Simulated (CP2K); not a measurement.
# BHandHLYP-D3(BJ)/ccGRB-T (core potential, admm exchange DEFAULT, admm type typed, ngrids 5, three body dispersion yes) run of MgNH2Br (SMILES [NH2][Mg][Br])

Aim: the energy difference between two shapes of MgNH2Br at BHandHLYP-D3(BJ)/ccGRB-T (core potential, admm exchange DEFAULT, admm type typed, ngrids 5, three body dispersion yes), from 2 runs. 

The calculation is run with CP2K 2026.2.

## 1. The molecule

MgNH2Br has 5 atoms, charge 0, and is taken as a singlet. As SMILES, `[NH2][Mg][Br]`. The shape is that of a PBE0-D4/def2-TZVP optimisation.

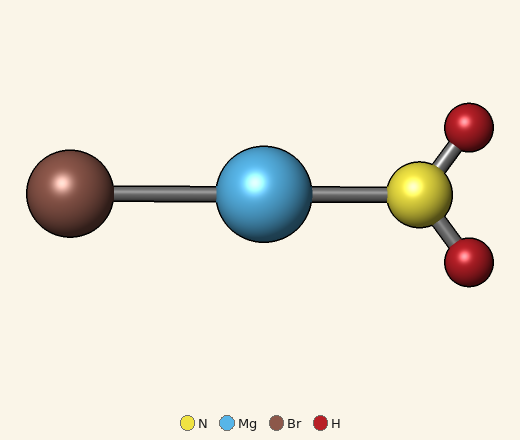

Viewed from a chosen angle; nitrogen yellow, magnesium blue, bromine brown, hydrogen red.

## 2. The charge distribution at BHandHLYP-D3(BJ)/ccGRB-T (core potential, admm exchange DEFAULT, admm type typed, ngrids 5, three body dispersion yes)

mol.inp

```
&FORCE_EVAL
  METHOD QUICKSTEP
  &DFT
    BASIS_SET_FILE_NAME BASIS_ccGRB_UZH
    BASIS_SET_FILE_NAME BASIS_ADMM_UZH
    POTENTIAL_FILE_NAME POTENTIAL_UZH
    &QS
      METHOD GAPW
      EPS_DEFAULT 1.0E-10
    &END
    &MGRID
      CUTOFF 280
      REL_CUTOFF 60
      NGRIDS 5
    &END
    &POISSON
      PERIODIC NONE
      POISSON_SOLVER MULTIPOLE
    &END
    &SCF
      SCF_GUESS ATOMIC
      EPS_SCF 5.0E-07
      MAX_SCF 100
      ADDED_MOS 3
      &DIAGONALIZATION
        ALGORITHM STANDARD
      &END
      &MIXING
        METHOD DIRECT_P_MIXING
        ALPHA 0.4
      &END
    &END
    &XC
      &XC_FUNCTIONAL
        &HYB_GGA_XC_BHANDHLYP
        &END
      &END
      &HF
        FRACTION 0.5
        &SCREENING
          EPS_SCHWARZ 1.0E-09
        &END
        &MEMORY
          MAX_MEMORY 1050
        &END
      &END
      &VDW_POTENTIAL
        POTENTIAL_TYPE PAIR_POTENTIAL
        &PAIR_POTENTIAL
          TYPE DFTD3(BJ)
          PARAMETER_FILE_NAME dftd3.dat
          REFERENCE_FUNCTIONAL BHLYP
          R_CUTOFF 15
          CALCULATE_C9_TERM T
        &END
      &END
    &END
    &AUXILIARY_DENSITY_MATRIX_METHOD
      METHOD BASIS_PROJECTION
      ADMM_PURIFICATION_METHOD NONE
      EXCH_CORRECTION_FUNC DEFAULT
    &END
    &PRINT
      &MOMENTS
        PERIODIC F
        REFERENCE COM
        MAX_MOMENT 1
      &END
      &MO ON
        ENERGIES T
        OCCUPATION_NUMBERS T
        NDIGITS 6
        &EACH
          QS_SCF 0
        &END
        ADD_LAST NUMERIC
      &END
      &HIRSHFELD OFF
      &END
      &E_DENSITY_CUBE
        STRIDE 2 2 2
      &END
      &ELF_CUBE
        STRIDE 2 2 2
      &END
      &V_HARTREE_CUBE
        STRIDE 2 2 2
      &END
      &EEQ_CHARGES ON
      &END
    &END
  &END
  &SUBSYS
    &CELL
      ABC 13 12.8 11.8
      PERIODIC NONE
    &END
    &COORD
      N     -0.675800     0.563400    -0.396600
      Mg     0.639200    -0.544700     0.347500
      Br     2.277500    -1.925300     1.274200
      H     -0.864100     1.521100    -0.142000
      H     -1.327000     0.311800    -1.124600
    &END
    &TOPOLOGY
      &CENTER_COORDINATES
      &END
    &END
    &KIND N
      BASIS_SET ORB ccGRB-T-q5
      BASIS_SET AUX_FIT admm-dzp-q5
      POTENTIAL GTH-PBE0-q5
    &END
    &KIND Mg
      BASIS_SET ORB ccGRB-T-q10
      BASIS_SET AUX_FIT admm-dzp-q10
      POTENTIAL GTH-PBE0-q10
    &END
    &KIND Br
      BASIS_SET ORB ccGRB-T-q7
      BASIS_SET AUX_FIT admm-dzp-q7
      POTENTIAL GTH-PBE0-q7
    &END
    &KIND H
      BASIS_SET ORB ccGRB-T-q1
      BASIS_SET AUX_FIT admm-dzp-q1
      POTENTIAL GTH-PBE0-q1
    &END
  &END
  &PRINT
    &FORCES ON
    &END
  &END
&END

&GLOBAL
  PROJECT mol
  RUN_TYPE ENERGY_FORCE
  PRINT_LEVEL MEDIUM
&END
```

Run with:

```console
$ OMP_NUM_THREADS=1 cp2k.psmp mol.inp > mol.out
```

Standard output:

```text
CP2K| version string:                                       CP2K version 2026.2
[...]
 GLOBAL| Method name                                                        CP2K
[...]
 GLOBAL| Run type                                                   ENERGY_FORCE
[...]
 DFT| Spin restricted Kohn-Sham (RKS) calculation                            RKS
 DFT| Multiplicity                                                             1
[...]
 DFT| Charge                                                                   0
[...]
 FUNCTIONAL| HYB_GGA_XC_BHANDHLYP:
[...]
 QS| Method:                                                                GAPW
[...]
 QS| Density cutoff [a.u.]:                                                140.0
[...]
 QS| Relative density cutoff [a.u.]:                                        30.0
[...]
                             - Atoms:                                          5
[...]
                             - Spherical basis functions:                    116
[...]
 Number of electrons:                                                         24
[...]
     1 P_Mix/Diag. 0.40E+00    4.2     2.26177886       -85.4269757494 -8.54E+01
[...]
    16 DIIS/Diag.  0.40E-06    3.2     0.00000031       -87.8043456741 -1.32E-12
  *** SCF run converged in    16 steps ***
[...]
  Overlap energy of the core charge distribution:               0.00000022025816
  Self energy of the core charge distribution:               -203.19872321021535
  Core Hamiltonian energy:                                     57.81294744192100
  Hartree energy:                                              91.29760121395620
  Exchange-correlation energy:                                 -5.06622945443770
  Hartree-Fock Exchange energy:                                -6.22813904244642
  Dispersion energy:                                           -0.00502019930178
[...]
                     Mulliken Population Analysis
 #  Atom  Element  Kind  Atomic population                           Net charge
       1     N        1          5.804769                             -0.804769
       2     Mg       2          8.876631                              1.123369
       3     Br       3          7.596490                             -0.596490
       4     H        4          0.861094                              0.138906
       5     H        4          0.861017                              0.138983
 # Total charge                             24.000000                 -0.000000
[...]
  Dipole moment [Debye]
    X= -0.1552239E+01 Y=  0.1311536E+01 Z= -0.8806781E+00  Total=      2.2147613
 *** WARNING in qs_scf_post_gpw.F:1989 :: ELF not implemented for GAPW ***
 *** calculations!                                                     ***
[...]
 ENERGY| Total FORCE_EVAL ( QS ) energy [hartree]            -87.804345674071840
 FORCES| Atomic forces [hartree/bohr]
 FORCES|   Atom     x               y               z               |f|
 FORCES|      1  4.87506715E-03 -4.08609547E-03  2.87902596E-03   6.98220927E-03
 FORCES|      2  2.16902367E-04 -4.75878725E-05  1.30885852E-03   1.32756238E-03
 FORCES|      3 -2.05388843E-04  2.93558825E-04 -1.11588687E-04   3.75251110E-04
 FORCES|      4 -1.33740320E-03  5.08491457E-03  1.03023868E-03   5.35783494E-03
 FORCES|      5 -3.67872278E-03 -9.27869352E-04 -3.87025916E-03   5.41967238E-03
 FORCES| Sum    -1.29545308E-04  3.16920707E-04  1.23627532E-03
 FORCES| Total atomic force                                       1.28280840E-03
[...]
```

Run time: 60 s. Hardware: 1 thread of Arm Neoverse V1, shared host; peak memory 1.1 GiB.

Atomic charges (e):

| atom | Mulliken |
| --- | --- |
| N1 | -0.805 |
| Mg2 | +1.123 |
| Br3 | -0.596 |
| H4 | +0.139 |
| H5 | +0.139 |

## 3. The distorted shape, same level

job.inp

```
&FORCE_EVAL
    METHOD Quickstep
    &DFT
        BASIS_SET_FILE_NAME BASIS_ccGRB_UZH
        BASIS_SET_FILE_NAME BASIS_ADMM_UZH
        POTENTIAL_FILE_NAME POTENTIAL_UZH
        CHARGE 0
        MULTIPLICITY 1
        &QS
            METHOD GAPW
            EPS_DEFAULT 1.0E-10
        &END QS
        &MGRID
            CUTOFF 280
            REL_CUTOFF 60
            NGRIDS 5
        &END MGRID
        &POISSON
            PERIODIC NONE
            POISSON_SOLVER MULTIPOLE
        &END POISSON
        &SCF
            SCF_GUESS ATOMIC
            EPS_SCF 5.0E-07
            MAX_SCF 100
            ADDED_MOS 3
            &DIAGONALIZATION
                ALGORITHM STANDARD
            &END DIAGONALIZATION
            &MIXING
                METHOD DIRECT_P_MIXING
                ALPHA 0.4
            &END MIXING
        &END SCF
        &XC
            &XC_FUNCTIONAL
                &HYB_GGA_XC_BHANDHLYP
                &END HYB_GGA_XC_BHANDHLYP
            &END XC_FUNCTIONAL
            &HF
                FRACTION 0.5
                &SCREENING
                    EPS_SCHWARZ 1.0E-09
                    SCREEN_ON_INITIAL_P F
                &END SCREENING
                &INTERACTION_POTENTIAL
                    POTENTIAL_TYPE COULOMB
                &END INTERACTION_POTENTIAL
                &MEMORY
                    MAX_MEMORY 1050
                &END MEMORY
            &END HF
            &VDW_POTENTIAL
                POTENTIAL_TYPE PAIR_POTENTIAL
                &PAIR_POTENTIAL
                    TYPE DFTD3(BJ)
                    PARAMETER_FILE_NAME dftd3.dat
                    REFERENCE_FUNCTIONAL BHLYP
                    R_CUTOFF 15
                    CALCULATE_C9_TERM T
                &END PAIR_POTENTIAL
            &END VDW_POTENTIAL
        &END XC
        &AUXILIARY_DENSITY_MATRIX_METHOD
            METHOD BASIS_PROJECTION
            ADMM_PURIFICATION_METHOD NONE
            EXCH_CORRECTION_FUNC DEFAULT
        &END AUXILIARY_DENSITY_MATRIX_METHOD
        &PRINT
            &MOMENTS
                PERIODIC F
                REFERENCE COM
                MAX_MOMENT 1
            &END MOMENTS
            &MO ON
                ENERGIES T
                OCCUPATION_NUMBERS T
                NDIGITS 6
                &EACH
                    QS_SCF 0
                &END EACH
                ADD_LAST NUMERIC
            &END MO
            &HIRSHFELD OFF
            &END HIRSHFELD
            &E_DENSITY_CUBE
                STRIDE 2 2 2
            &END E_DENSITY_CUBE
            &ELF_CUBE
                STRIDE 2 2 2
            &END ELF_CUBE
            &V_HARTREE_CUBE
                STRIDE 2 2 2
            &END V_HARTREE_CUBE
            &EEQ_CHARGES ON
            &END EEQ_CHARGES
        &END PRINT
    &END DFT
    &SUBSYS
        &CELL
            ABC [angstrom] 13.1 12.9 11.9
            PERIODIC NONE
        &END CELL
        &COORD
            N     -0.695906     0.517032    -0.385822
            Mg     0.601980    -0.406938     0.318740
            Br     2.291874    -1.992764     1.259245
            H     -0.862006     1.497514    -0.100699
            H     -1.391586     0.203864    -1.226403
        &END COORD
        &TOPOLOGY
            &CENTER_COORDINATES
            &END CENTER_COORDINATES
        &END TOPOLOGY
        &KIND N
            BASIS_SET ORB ccGRB-T-q5
            BASIS_SET AUX_FIT admm-dzp-q5
            POTENTIAL GTH-PBE0-q5
        &END KIND
        &KIND Mg
            BASIS_SET ORB ccGRB-T-q10
            BASIS_SET AUX_FIT admm-dzp-q10
            POTENTIAL GTH-PBE0-q10
        &END KIND
        &KIND Br
            BASIS_SET ORB ccGRB-T-q7
            BASIS_SET AUX_FIT admm-dzp-q7
            POTENTIAL GTH-PBE0-q7
        &END KIND
        &KIND H
            BASIS_SET ORB ccGRB-T-q1
            BASIS_SET AUX_FIT admm-dzp-q1
            POTENTIAL GTH-PBE0-q1
        &END KIND
    &END SUBSYS
    &PRINT
        &FORCES ON
        &END FORCES
    &END PRINT
&END FORCE_EVAL

&GLOBAL
    PROJECT job
    RUN_TYPE ENERGY_FORCE
    PRINT_LEVEL MEDIUM
&END GLOBAL
```

Run with:

```console
$ OMP_NUM_THREADS=1 cp2k.psmp -i job.inp -o job.out
```

Standard output:

```text
CP2K| version string:                                       CP2K version 2026.2
[...]
 GLOBAL| Method name                                                        CP2K
[...]
 GLOBAL| Run type                                                   ENERGY_FORCE
[...]
 DFT| Spin restricted Kohn-Sham (RKS) calculation                            RKS
 DFT| Multiplicity                                                             1
[...]
 DFT| Charge                                                                   0
[...]
 FUNCTIONAL| HYB_GGA_XC_BHANDHLYP:
[...]
 QS| Method:                                                                GAPW
[...]
 QS| Density cutoff [a.u.]:                                                140.0
[...]
 QS| Relative density cutoff [a.u.]:                                        30.0
[...]
                             - Atoms:                                          5
[...]
                             - Spherical basis functions:                    116
[...]
 Number of electrons:                                                         24
[...]
     1 P_Mix/Diag. 0.40E+00    4.3     2.24513251       -85.3790992491 -8.54E+01
[...]
    16 DIIS/Diag.  0.39E-06    3.2     0.00000029       -87.7808435356 -1.55E-12
  *** SCF run converged in    16 steps ***
[...]
  Overlap energy of the core charge distribution:               0.00000004964323
  Self energy of the core charge distribution:               -203.19872321021535
  Core Hamiltonian energy:                                     57.71429755084242
  Hartree energy:                                              91.37624691419479
  Exchange-correlation energy:                                 -5.04446670828087
  Hartree-Fock Exchange energy:                                -6.20338076383541
  Dispersion energy:                                           -0.00498832408752
[...]
                     Mulliken Population Analysis
 #  Atom  Element  Kind  Atomic population                           Net charge
       1     N        1          5.762487                             -0.762487
       2     Mg       2          8.876945                              1.123055
       3     Br       3          7.634710                             -0.634710
       4     H        4          0.863918                              0.136082
       5     H        4          0.861941                              0.138059
 # Total charge                             24.000000                  0.000000
[...]
  Dipole moment [Debye]
    X= -0.2028929E+01 Y=  0.2553844E+01 Z= -0.1216034E+01  Total=      3.4810071
 *** WARNING in qs_scf_post_gpw.F:1989 :: ELF not implemented for GAPW ***
 *** calculations!                                                     ***
[...]
 ENERGY| Total FORCE_EVAL ( QS ) energy [hartree]            -87.780843535614181
 FORCES| Atomic forces [hartree/bohr]
 FORCES|   Atom     x               y               z               |f|
 FORCES|      1 -8.34665002E-02  2.29874233E-02 -6.86888999E-02   1.10513543E-01
 FORCES|      2  6.34540148E-02 -5.38866975E-02  3.29872813E-02   8.95452338E-02
 FORCES|      3 -1.58635026E-02  1.65786180E-02 -8.87379266E-03   2.46017374E-02
 FORCES|      4 -7.86510840E-03 -1.40346063E-02 -1.35281526E-02   2.10200147E-02
 FORCES|      5  4.34556704E-02  2.93149545E-02  5.73162006E-02   7.76718011E-02
 FORCES| Sum    -2.85425981E-04  9.59691894E-04 -7.87363339E-04
 FORCES| Total atomic force                                       1.27374156E-03
[...]
```

Wall time 60 s (1 thread of Arm Neoverse V1, shared host); peak memory 1.1 GiB.

Atomic charges (e):

| atom | Mulliken |
| --- | --- |
| N1 | -0.762 |
| Mg2 | +1.123 |
| Br3 | -0.635 |
| H4 | +0.136 |
| H5 | +0.138 |

## 4. Summary of results

At BHandHLYP-D3(BJ)/ccGRB-T (core potential, admm exchange DEFAULT, admm type typed, ngrids 5, three body dispersion yes):

| quantity | value |
| --- | --- |
| first shape: total energy | -87.80435 Eh |
| first shape: dipole moment | 2.21 D |
| first shape: HOMO energy | -7.48 eV |
| first shape: LUMO energy | -0.39 eV |
| first shape: HOMO–LUMO gap | 7.09 eV |
| first shape: dispersion energy | -13.18 kJ/mol |
| first shape: largest force on an atom | 0.359 eV/Å |
| distorted shape: total energy | -87.78084 Eh |
| distorted shape: dipole moment | 3.48 D |
| distorted shape: HOMO energy | -7.95 eV |
| distorted shape: LUMO energy | -0.65 eV |
| distorted shape: HOMO–LUMO gap | 7.29 eV |
| distorted shape: dispersion energy | -13.10 kJ/mol |
| distorted shape: largest force on an atom | 5.683 eV/Å |
| energy change with the atoms displaced | 0.640 eV |

**Reading.** With the atoms displaced the energy rises by 0.64 eV (14.7 kcal/mol). The first shape isn't relaxed at this level, so the change isn't measured from a minimum. The largest force (first shape) is 0.36 eV/Å: the shape isn't a stationary point for this species at this level.
